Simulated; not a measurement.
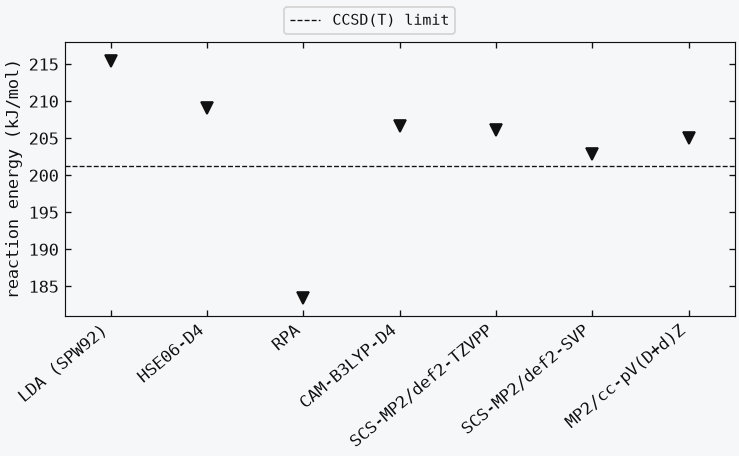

Electronic reaction energy of SiH₄O (O[SiH3]) → H₂ ([H][H]) + SiH₂O (O[SiH]) [singlet] (SMILES in brackets) at several levels (functionals in def2-TZVPP unless a basis is named), isolated molecules at PBE0-D4 triple-zeta geometries, minima by their frequencies, no zero-point or thermal terms. The line is frozen-core CCSD(T) at the basis limit (MP2 extrapolated from triple and quadruple zeta, plus CCSD(T) less MP2 in a smaller set). RPA holds a correlation term that converges slowly with the basis, so part of the distance to the limit is basis error. The distance of SCS-MP2/def2-TZVPP, SCS-MP2/def2-SVP and MP2/cc-pV(D+d)Z to the limit includes basis error.

> What do zero-point energy and temperature add?

Zero-point change −19.6 kJ/mol; at 298.15 K and 1 bar the CCSD(T) limit plus thermal terms gives an enthalpy of reaction of 188.4 and a free energy of 154.3 kJ/mol (harmonic PBE0-D4 modes, ideal gas).

> Give the values.

```tsv
level	kJ/mol	less CCSD(T) limit
LDA (SPW92)	215.4	14.2
HSE06-D4	209.1	7.8
RPA	183.5	−17.8
CAM-B3LYP-D4	206.6	5.3
SCS-MP2/def2-TZVPP	206.1	4.8
SCS-MP2/def2-SVP	202.8	1.5
MP2/cc-pV(D+d)Z	205.0	3.8
CCSD(T) limit	201.3	0.0
```
